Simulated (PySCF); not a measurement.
# C3H7NOSi: core binding energies at several levels of theory, part 3 of 4

PySCF 2.14.0. Atoms count from 0. The steps go on from the part before.

## Step 7: X-ray photoelectron lines: HF, X2C

The job: settings as JSON, then the geometry in Å.

```
{"job": {"kind": "xps", "xc": "HF"}, "charge": 0, "multiplicity": 1}
C     -1.945337    -0.256865    -0.750519
C     -0.616208    -0.621155    -0.137492
O      0.133092     0.560607     0.083847
Si     1.631896     0.615163     0.765076
C      2.787827    -0.430474    -0.263715
N      3.473719    -1.099143    -0.917545
H     -1.796067     0.260125    -1.709709
H     -2.507589     0.412534    -0.083020
H     -2.548006    -1.159575    -0.930037
H     -0.054712    -1.299003    -0.806907
H     -0.764665    -1.157700     0.818706
H      1.668317     0.039491     2.138193
H      2.113253     2.014253     0.721124
```

Method: delta-SCF UKS HF, pcX-2 on the ionised atom, pcseg-1 elsewhere, spin-free X2C.

The program printed:

```text
ground state, core basis on atom 0 (C), 154 functions
  cycle   1  E = -536.43958580  |g| = 6.61e-01
  cycle   2  E = -536.51969515  |g| = 4.76e-01
  cycle   3  E = -536.56516042  |g| = 8.97e-02
  cycle   4  E = -536.56759500  |g| = 3.78e-02
  cycle   5  E = -536.56792163  |g| = 7.83e-03
  cycle   6  E = -536.56794159  |g| = 2.95e-03
  cycle   7  E = -536.56794434  |g| = 9.07e-04
  cycle   8  E = -536.56794461  |g| = 2.45e-04
  E(ground) = -536.56794461 Eh
hole in C 1s of atom 0
  cycle   1  E = -525.33326655  |g| = 1.49e+00
  cycle   2  E = -525.70388538  |g| = 7.24e-01
  cycle   3  E = -525.87280752  |g| = 9.72e-02
  cycle   4  E = -525.87672078  |g| = 2.24e-02
  cycle   5  E = -525.87722681  |g| = 1.55e-02
  cycle   6  E = -525.87759576  |g| = 8.36e-03
  cycle   7  E = -525.87776492  |g| = 2.55e-03
  cycle   8  E = -525.87777662  |g| = 1.28e-03
  cycle   9  E = -525.87777800  |g| = 4.28e-04
  E(ion) = -525.87777800 Eh   <S^2> = 0.7846   hole on atom = 1.000   binding energy = 290.894 eV
ground state, core basis on atom 1 (C), 154 functions
  cycle   1  E = -536.57094126  |g| = 2.78e-02
  cycle   2  E = -536.57102297  |g| = 4.68e-03
  cycle   3  E = -536.57102764  |g| = 1.76e-03
  cycle   4  E = -536.57102842  |g| = 3.21e-04
  E(ground) = -536.57102842 Eh
hole in C 1s of atom 1
  cycle   1  E = -525.26396867  |g| = 1.49e+00
  cycle   2  E = -525.60243892  |g| = 7.96e-01
  cycle   3  E = -525.80534548  |g| = 1.28e-01
  cycle   4  E = -525.81179717  |g| = 3.78e-02
  cycle   5  E = -525.81261558  |g| = 1.87e-02
  cycle   6  E = -525.81315583  |g| = 1.16e-02
  cycle   7  E = -525.81351255  |g| = 6.19e-03
  cycle   8  E = -525.81357885  |g| = 2.79e-03
  cycle   9  E = -525.81359373  |g| = 1.03e-03
  cycle  10  E = -525.81359586  |g| = 5.18e-04
  cycle  11  E = -525.81359649  |g| = 2.06e-04
  E(ion) = -525.81359649 Eh   <S^2> = 0.7951   hole on atom = 1.000   binding energy = 292.725 eV
ground state, core basis on atom 2 (O), 154 functions
  cycle   1  E = -536.60395586  |g| = 4.03e-02
  cycle   2  E = -536.60411530  |g| = 1.02e-02
  cycle   3  E = -536.60413043  |g| = 5.72e-03
  cycle   4  E = -536.60413601  |g| = 7.76e-04
  cycle   5  E = -536.60413621  |g| = 4.17e-04
  E(ground) = -536.60413621 Eh
hole in O 1s of atom 2
  cycle   1  E = -516.01571977  |g| = 2.21e+00
  cycle   2  E = -516.53629575  |g| = 1.18e+00
  cycle   3  E = -516.83633373  |g| = 1.07e-01
  cycle   4  E = -516.83958211  |g| = 2.81e-02
  cycle   5  E = -516.83995746  |g| = 1.72e-02
  cycle   6  E = -516.84017329  |g| = 6.52e-03
  cycle   7  E = -516.84022057  |g| = 2.01e-03
  cycle   8  E = -516.84022526  |g| = 6.50e-04
  cycle   9  E = -516.84022588  |g| = 2.68e-04
  E(ion) = -516.84022588 Eh   <S^2> = 0.7687   hole on atom = 1.000   binding energy = 537.803 eV
ground state, core basis on atom 3 (Si), 165 functions
  cycle   1  E = -536.64427465  |g| = 8.49e-02
  cycle   2  E = -536.64468996  |g| = 3.17e-02
  cycle   3  E = -536.64483885  |g| = 1.19e-02
  cycle   4  E = -536.64486570  |g| = 1.25e-03
  cycle   5  E = -536.64486616  |g| = 7.58e-04
  cycle   6  E = -536.64486632  |g| = 1.71e-04
  E(ground) = -536.64486632 Eh
hole in Si 1s of atom 3
  cycle   1  E = -467.63749513  |g| = 4.32e+00
  cycle   2  E = -468.56067983  |g| = 1.01e+00
  cycle   3  E = -468.65972799  |g| = 1.84e-01
  cycle   4  E = -468.66854663  |g| = 1.05e-01
  cycle   5  E = -468.67323242  |g| = 1.14e-02
  cycle   6  E = -468.67331043  |g| = 4.83e-03
  cycle   7  E = -468.67333458  |g| = 2.35e-03
  cycle   8  E = -468.67334311  |g| = 1.29e-03
  cycle   9  E = -468.67334764  |g| = 7.76e-04
  cycle  10  E = -468.67334978  |g| = 6.38e-04
  cycle  11  E = -468.67335143  |g| = 6.01e-04
  cycle  12  E = -468.67335304  |g| = 5.90e-04
  cycle  13  E = -468.67335636  |g| = 5.74e-04
  cycle  14  E = -468.67336819  |g| = 5.22e-04
  cycle  15  E = -468.67339362  |g| = 3.80e-04
  cycle  16  E = -468.67340205  |g| = 2.73e-04
  E(ion) = -468.67340205 Eh   <S^2> = 0.7655   hole on atom = 1.000   binding energy = 1849.598 eV
hole in Si 2p of atom 3
  cycle   1  E = -532.35300142  |g| = 1.21e+00
  cycle   2  E = -532.61933455  |g| = 4.24e-01
  cycle   3  E = -532.65614974  |g| = 1.20e-01
  cycle   4  E = -532.66166578  |g| = 3.71e-02
  cycle   5  E = -532.66235982  |g| = 8.33e-03
  cycle   6  E = -532.66242639  |g| = 4.42e-03
  cycle   7  E = -532.66245789  |g| = 2.55e-03
  cycle   8  E = -532.66247208  |g| = 1.76e-03
  cycle   9  E = -532.66248281  |g| = 1.54e-03
  cycle  10  E = -532.66249169  |g| = 1.50e-03
  cycle  11  E = -532.66250369  |g| = 1.48e-03
  cycle  12  E = -532.66253393  |g| = 1.43e-03
  cycle  13  E = -532.66263631  |g| = 1.24e-03
  cycle  14  E = -532.66275430  |g| = 7.96e-04
  cycle  15  E = -532.66273282  |g| = 1.04e-03
  cycle  16  E = -532.66276678  |g| = 1.77e-04
  cycle  17  E = -532.66276610  |g| = 2.29e-04
  E(ion) = -532.66276610 Eh   <S^2> = 0.8128   hole on atom = 1.002   binding energy = 108.358 eV
  2p3/2 = 108.144 eV   2p1/2 = 108.738 eV
ground state, core basis on atom 4 (C), 154 functions
  cycle   1  E = -536.57375726  |g| = 3.26e-02
  cycle   2  E = -536.57389376  |g| = 1.05e-02
  cycle   3  E = -536.57390806  |g| = 7.22e-03
  cycle   4  E = -536.57391962  |g| = 8.33e-04
  cycle   5  E = -536.57391990  |g| = 3.61e-04
  E(ground) = -536.57391990 Eh
hole in C 1s of atom 4
  cycle   1  E = -525.31001295  |g| = 1.48e+00
  cycle   2  E = -525.51564915  |g| = 9.70e-01
  cycle   3  E = -525.80371831  |g| = 3.07e-01
  cycle   4  E = -525.84000245  |g| = 5.45e-02
  cycle   5  E = -525.84247440  |g| = 2.86e-02
  cycle   6  E = -525.84486644  |g| = 2.78e-02
  cycle   7  E = -525.84707865  |g| = 2.76e-02
  cycle   8  E = -525.85356895  |g| = 2.48e-02
  cycle   9  E = -525.83426267  |g| = 1.04e-01
  cycle  10  E = -525.85959140  |g| = 1.04e-02
  cycle  11  E = -525.86036258  |g| = 1.22e-03
  cycle  12  E = -525.86035211  |g| = 1.56e-03
  cycle  13  E = -525.86035646  |g| = 1.28e-03
  cycle  14  E = -525.86036397  |g| = 1.44e-04
  E(ion) = -525.86036397 Eh   <S^2> = 1.3341   hole on atom = 1.000   binding energy = 291.531 eV
ground state, core basis on atom 5 (N), 154 functions
  cycle   1  E = -536.58068165  |g| = 3.05e-02
  cycle   2  E = -536.58073495  |g| = 1.54e-02
  cycle   3  E = -536.58077569  |g| = 6.52e-03
  cycle   4  E = -536.58078449  |g| = 2.71e-04
  E(ground) = -536.58078449 Eh
hole in N 1s of atom 5
  cycle   1  E = -520.98335399  |g| = 1.82e+00
  cycle   2  E = -521.23577166  |g| = 1.24e+00
  cycle   3  E = -521.65987603  |g| = 2.26e-01
  cycle   4  E = -521.67947399  |g| = 5.53e-02
  cycle   5  E = -521.68168121  |g| = 2.79e-02
  cycle   6  E = -521.68380358  |g| = 2.35e-02
  cycle   7  E = -521.68571327  |g| = 1.96e-02
  cycle   8  E = -521.68865923  |g| = 1.26e-02
  cycle   9  E = -521.68901765  |g| = 1.85e-03
  cycle  10  E = -521.68902612  |g| = 6.19e-04
  cycle  11  E = -521.68902665  |g| = 2.91e-04
  E(ion) = -521.68902665 Eh   <S^2> = 1.0247   hole on atom = 1.000   binding energy = 405.225 eV
```

Run time: 25 s. Hardware: 1 thread of AMD EPYC 9R45, shared host; peak memory 0.56 GiB.

The holes in one table. −ε is the ground-state orbital energy:

```csv
hole,stands for,environment,ΔSCF (eV; 2p as the shell's mean),−ε (eV),⟨S²⟩
C1s on C0,C0,methyl carbon,290.89,305.7,0.785
C1s on C1,C1,sp3 CH2 bonded to O,292.72,307.7,0.795
O1s on O2,O2,"oxygen bonded to C, Si",537.80,560.2,0.769
Si1s on Si3,Si3,"silicon bonded to C, O, 2 H",1849.60,1877.8,0.765
Si2p on Si3,Si3,"silicon bonded to C, O, 2 H",108.34,116.8,0.813
C1s on C4,C4,nitrile carbon,291.53 (doubtful),306.5,1.334
N1s on N5,N5,nitrile nitrogen,405.23 (doubtful),424.4,1.025
```

Doubtful: the ion did not converge, its hole moved, or its ⟨S²⟩ is well above 0.75.

With the spin-orbit splitting: Si3 2p3/2 108.14, 2p1/2 108.74 eV. The table gives each 2p level as the mean over the whole 2p shell (two parts 2p3/2, one part 2p1/2), which differs a little from the single hole in the log.

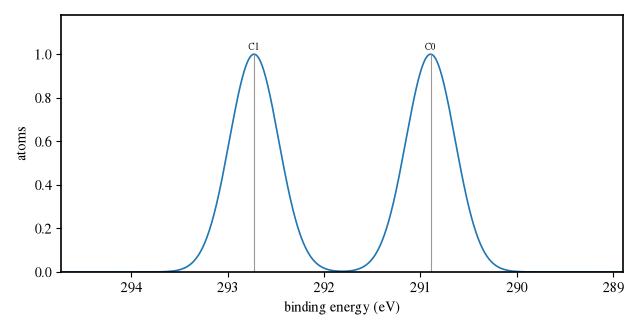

The C1s photoelectron lines, weighted by the number of atoms. Only 2 of the 3 C atoms are covered by sound results. Lines are broadened to a width of 0.60 eV (Gaussian).

## Step 8: Core-electron binding energies: SCAN, X2C

Same as in step 7 but for these lines:

```diff
@@ -1,2 +1,2 @@
-{"job": {"kind": "xps", "xc": "HF"}, "charge": 0, "multiplicity": 1}
+{"job": {"kind": "xps", "basis": "pcX-1"}, "charge": 0, "multiplicity": 1}
 C     -1.945337    -0.256865    -0.750519
```

Method: delta-SCF UKS SCAN, pcX-1 on the ionised atom, pcseg-1 elsewhere, spin-free X2C.

The program printed:

```text
ground state, core basis on atom 0 (C), 133 functions
  cycle   1  E = -538.40162988  |g| = 7.08e-01
  cycle   2  E = -538.01374082  |g| = 1.52e+00
  cycle   3  E = -538.49250713  |g| = 2.71e-01
  cycle   4  E = -538.50554325  |g| = 1.44e-01
  cycle   5  E = -538.50970859  |g| = 5.22e-02
  cycle   6  E = -538.51033506  |g| = 7.76e-03
  cycle   7  E = -538.51034742  |g| = 2.17e-03
  cycle   8  E = -538.51034760  |g| = 6.17e-04
  cycle   9  E = -538.51034790  |g| = 1.91e-04
  E(ground) = -538.55354952 Eh
hole in C 1s of atom 0
  cycle   1  E = -527.26492772  |g| = 1.50e+00
  cycle   2  E = -526.80324727  |g| = 1.66e+00
  cycle   3  E = -527.77858531  |g| = 3.11e-01
  cycle   4  E = -527.80335194  |g| = 1.71e-01
  cycle   5  E = -527.81265196  |g| = 7.42e-02
  cycle   6  E = -527.81363069  |g| = 5.77e-02
  cycle   7  E = -527.81514242  |g| = 4.35e-03
  cycle   8  E = -527.81515639  |g| = 1.79e-03
  cycle   9  E = -527.81516077  |g| = 8.06e-04
  cycle  10  E = -527.81516163  |g| = 4.76e-04
  E(ion) = -527.85785910 Eh   <S^2> = 0.7671   hole on atom = 1.000   binding energy = 291.045 eV
ground state, core basis on atom 1 (C), 133 functions
  cycle   1  E = -538.51009810  |g| = 4.50e-02
  cycle   2  E = -538.50981881  |g| = 5.46e-02
  cycle   3  E = -538.51054417  |g| = 2.97e-03
  cycle   4  E = -538.51054466  |g| = 2.73e-03
  cycle   5  E = -538.51054676  |g| = 7.75e-04
  cycle   6  E = -538.51054701  |g| = 3.87e-04
  E(ground) = -538.55319883 Eh
hole in C 1s of atom 1
  cycle   1  E = -527.19867158  |g| = 1.50e+00
  cycle   2  E = -524.56722697  |g| = 2.55e+00
  cycle   3  E = -527.26598745  |g| = 1.01e+00
  cycle   4  E = -527.59814548  |g| = 6.01e-01
  cycle   5  E = -527.69969648  |g| = 3.25e-01
  cycle   6  E = -527.73833003  |g| = 1.81e-01
  cycle   7  E = -527.75186798  |g| = 1.90e-02
  cycle   8  E = -527.75205747  |g| = 6.56e-03
  cycle   9  E = -527.75208936  |g| = 2.53e-03
  cycle  10  E = -527.75209768  |g| = 1.25e-03
  cycle  11  E = -527.75209915  |g| = 5.74e-04
  cycle  12  E = -527.75210022  |g| = 2.56e-04
  E(ion) = -527.79405672 Eh   <S^2> = 0.7721   hole on atom = 1.000   binding energy = 292.771 eV
ground state, core basis on atom 2 (O), 133 functions
  cycle   1  E = -538.51351086  |g| = 3.83e-02
  cycle   2  E = -538.51324639  |g| = 4.65e-02
  cycle   3  E = -538.51377060  |g| = 9.50e-03
  cycle   4  E = -538.51377457  |g| = 8.95e-03
  cycle   5  E = -538.51378843  |g| = 3.23e-03
  cycle   6  E = -538.51378782  |g| = 3.34e-04
  E(ground) = -538.55399949 Eh
hole in O 1s of atom 2
  cycle   1  E = -517.89449574  |g| = 2.23e+00
  cycle   2  E = -517.24651590  |g| = 2.27e+00
  cycle   3  E = -518.56090684  |g| = 6.12e-01
  cycle   4  E = -518.41752572  |g| = 7.58e-01
  cycle   5  E = -518.70925125  |g| = 1.23e-01
  cycle   6  E = -518.71600022  |g| = 3.37e-02
  cycle   7  E = -518.71657775  |g| = 7.60e-03
  cycle   8  E = -518.71660139  |g| = 2.18e-03
  cycle   9  E = -518.71660400  |g| = 8.70e-04
  cycle  10  E = -518.71660350  |g| = 1.99e-04
  E(ion) = -518.75771252 Eh   <S^2> = 0.7616   hole on atom = 1.000   binding energy = 538.684 eV
ground state, core basis on atom 3 (Si), 145 functions
  cycle   1  E = -538.60936697  |g| = 1.83e-01
  cycle   2  E = -538.60931364  |g| = 4.60e-02
  cycle   3  E = -538.60855646  |g| = 6.86e-02
  cycle   4  E = -538.60939238  |g| = 2.71e-02
  cycle   5  E = -538.60953840  |g| = 9.00e-03
  cycle   6  E = -538.60955646  |g| = 5.09e-04
  cycle   7  E = -538.60955434  |g| = 6.74e-05
  E(ground) = -538.61107652 Eh
hole in Si 1s of atom 3
  cycle   1  E = -469.62483687  |g| = 4.35e+00
  cycle   2  E = -469.33959155  |g| = 2.30e+00
  cycle   3  E = -469.34860066  |g| = 1.58e+00
  cycle   4  E = -470.39285464  |g| = 7.63e-01
  cycle   5  E = -470.63261455  |g| = 2.73e-01
  cycle   6  E = -470.66163863  |g| = 1.30e-01
  cycle   7  E = -470.66816233  |g| = 4.03e-02
  cycle   8  E = -470.66885716  |g| = 9.60e-03
  cycle   9  E = -470.66890186  |g| = 2.56e-03
  cycle  10  E = -470.66890545  |g| = 9.75e-04
  cycle  11  E = -470.66890714  |g| = 2.29e-04
  E(ion) = -470.67878719 Eh   <S^2> = 0.7522   hole on atom = 1.000   binding energy = 1848.532 eV
hole in Si 2p of atom 3
  cycle   1  E = -534.28321305  |g| = 1.23e+00
  cycle   2  E = -533.89527214  |g| = 1.30e+00
  cycle   3  E = -534.19246111  |g| = 9.13e-01
  cycle   4  E = -534.57396946  |g| = 2.16e-01
  cycle   5  E = -534.59081039  |g| = 9.94e-02
  cycle   6  E = -534.59443202  |g| = 4.90e-02
  cycle   7  E = -534.59545968  |g| = 1.21e-02
  cycle   8  E = -534.59552453  |g| = 2.86e-03
  cycle   9  E = -534.59552876  |g| = 8.84e-04
  cycle  10  E = -534.59552855  |g| = 2.20e-04
  E(ion) = -534.60839854 Eh   <S^2> = 0.7513   hole on atom = 1.003   binding energy = 108.918 eV
  2p3/2 = 108.668 eV   2p1/2 = 109.291 eV
ground state, core basis on atom 4 (C), 133 functions
  cycle   1  E = -538.50783082  |g| = 4.97e-02
  cycle   2  E = -538.50679380  |g| = 8.45e-02
  cycle   3  E = -538.50802719  |g| = 3.79e-02
  cycle   4  E = -538.50838013  |g| = 5.06e-03
  cycle   5  E = -538.50838438  |g| = 3.05e-03
  cycle   6  E = -538.50838725  |g| = 5.82e-04
  cycle   7  E = -538.50838646  |g| = 8.50e-05
  E(ground) = -538.55344968 Eh
hole in C 1s of atom 4
  cycle   1  E = -527.23960769  |g| = 1.50e+00
  cycle   2  E = -521.44724285  |g| = 2.73e+00
  cycle   3  E = -522.79755404  |g| = 2.13e+00
  cycle   4  E = -527.51925146  |g| = 7.64e-01
  cycle   5  E = -527.69716470  |g| = 4.47e-01
  cycle   6  E = -527.74688458  |g| = 2.31e-01
  cycle   7  E = -527.78130704  |g| = 3.85e-02
  cycle   8  E = -527.78200479  |g| = 2.51e-02
  cycle   9  E = -527.78231643  |g| = 9.39e-03
  cycle  10  E = -527.78241178  |g| = 5.05e-03
  cycle  11  E = -527.78247144  |g| = 3.11e-03
  cycle  12  E = -527.78250679  |g| = 1.42e-03
  cycle  13  E = -527.78251290  |g| = 3.55e-04
  E(ion) = -527.82549245 Eh   <S^2> = 0.8212   hole on atom = 1.000   binding energy = 291.923 eV
ground state, core basis on atom 5 (N), 133 functions
  cycle   1  E = -538.51079532  |g| = 8.14e-02
  cycle   2  E = -538.49894000  |g| = 2.43e-01
  cycle   3  E = -538.51208757  |g| = 1.34e-02
  cycle   4  E = -538.51213210  |g| = 4.72e-03
  cycle   5  E = -538.51213584  |g| = 2.40e-03
  cycle   6  E = -538.51213731  |g| = 3.00e-04
  E(ground) = -538.55379229 Eh
hole in N 1s of atom 5
  cycle   1  E = -522.91721331  |g| = 1.83e+00
  cycle   2  E = -518.03245385  |g| = 2.87e+00
  cycle   3  E = -522.69452296  |g| = 1.30e+00
  cycle   4  E = -523.38667211  |g| = 7.23e-01
  cycle   5  E = -523.54807344  |g| = 3.89e-01
  cycle   6  E = -523.60013244  |g| = 1.23e-01
  cycle   7  E = -523.61004653  |g| = 3.64e-02
  cycle   8  E = -523.61082674  |g| = 1.63e-02
  cycle   9  E = -523.61103952  |g| = 8.20e-03
  cycle  10  E = -523.61113327  |g| = 5.08e-03
  cycle  11  E = -523.61118016  |g| = 1.75e-03
  cycle  12  E = -523.61118348  |g| = 6.28e-04
  cycle  13  E = -523.61118319  |g| = 2.88e-04
  E(ion) = -523.65256527 Eh   <S^2> = 0.8232   hole on atom = 1.000   binding energy = 405.483 eV
```

It took 24 s on 1 thread of AMD EPYC 9R45, shared host; peak memory 0.56 GiB.

The holes in one table. −ε is the ground-state orbital energy:

```csv
hole,stands for,environment,ΔSCF (eV; 2p as the shell's mean),−ε (eV),⟨S²⟩
C1s on C0,C0,methyl carbon,291.04,273.6,0.767
C1s on C1,C1,sp3 CH2 bonded to O,292.77,275.4,0.772
O1s on O2,O2,"oxygen bonded to C, Si",538.68,517.0,0.762
Si1s on Si3,Si3,"silicon bonded to C, O, 2 H",1848.53,1795.0,0.752
Si2p on Si3,Si3,"silicon bonded to C, O, 2 H",108.88,97.8,0.751
C1s on C4,C4,nitrile carbon,291.92,274.2,0.821
N1s on N5,N5,nitrile nitrogen,405.48,386.2,0.823
```

With the spin-orbit splitting: Si3 2p3/2 108.67, 2p1/2 109.29 eV. The table gives each 2p level as the mean over the whole 2p shell (two parts 2p3/2, one part 2p1/2), which differs a little from the single hole in the log.

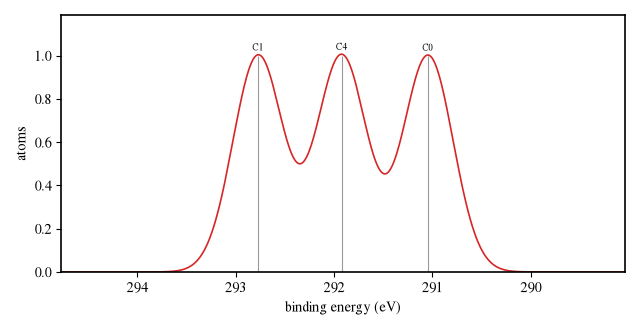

The C1s photoelectron lines, weighted by the number of atoms. Lines are broadened to a width of 0.60 eV (Gaussian).

(Continued in part 4 of 4.)
